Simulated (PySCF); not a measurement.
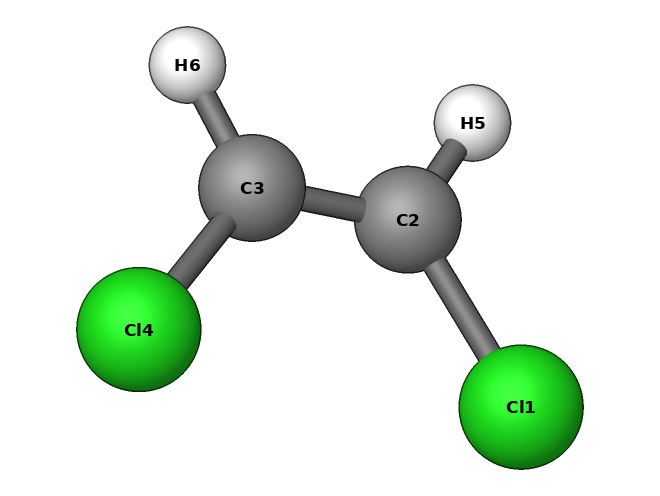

Computed geometry: PBE0-D3(BJ)/def2-SVP optimisation. No frequency run is at hand to confirm it as a minimum. Level of theory: GIAO PBE0/pcSseg-1 NMR shielding, non-relativistic, gas phase (PySCF 2.14.0). Principal shieldings σ11 ≤ σ22 ≤ σ33, span Ω = σ33 − σ11, skew κ = 3(σiso − σ22)/Ω.

Give the shielding tensors of the C atoms.

```json
{"atom": "C2, C3", "σ11": "−51.7", "σ22": "81.4", "σ33": "123.0", "σiso": "50.9", "Ω": "174.7", "κ": "−0.52"}
```

Shieldings and span in ppm.

The PBE0/pcSseg-1 NMR shielding run behind this (6 atoms in its input) took 5 s (wall time) on one thread (processor not recorded).
